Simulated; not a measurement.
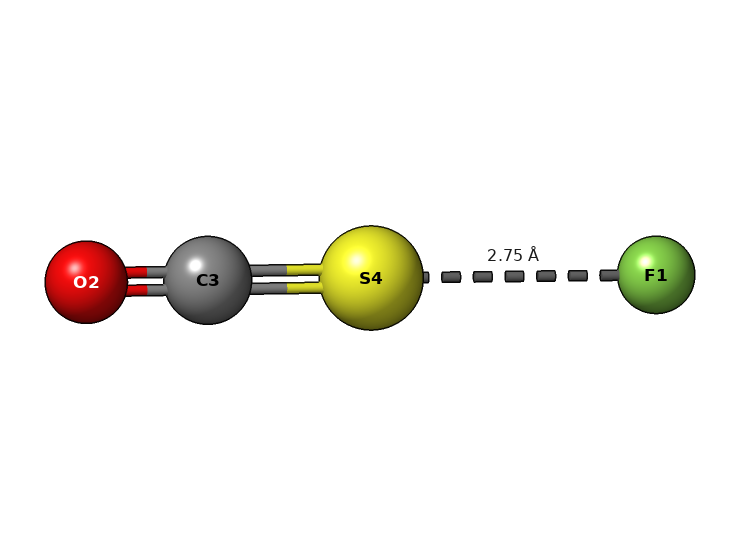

Two molecules or ions; the broken line marks their closest contact (measured against van der Waals radii). State: charge −1, singlet. Geometry: a pair of rigid molecules at a changed separation. Program: an electronic-structure code.

Q: Which two species are they?

A: F and COS (`O=C=S.[F-]`).

Give the counterpoise-corrected interaction energy (kJ/mol, monomers kept as in the pair) with RHF-CCSD(T) (frozen core)/def2-TZVPPD; ωB97M-V/def2-TZVPPD.

```csv
level,interaction energy (kJ/mol)
RHF-CCSD(T) (frozen core)/def2-TZVPPD,−61.4
ωB97M-V/def2-TZVPPD,−66.0
```

Run times: 6 timed runs behind this needed 4.6 to 36 s of wall time each (median 7.8 s), on 2 threads of Arm Neoverse V1. The hosts were shared, so the times are rough. The program was a development build.
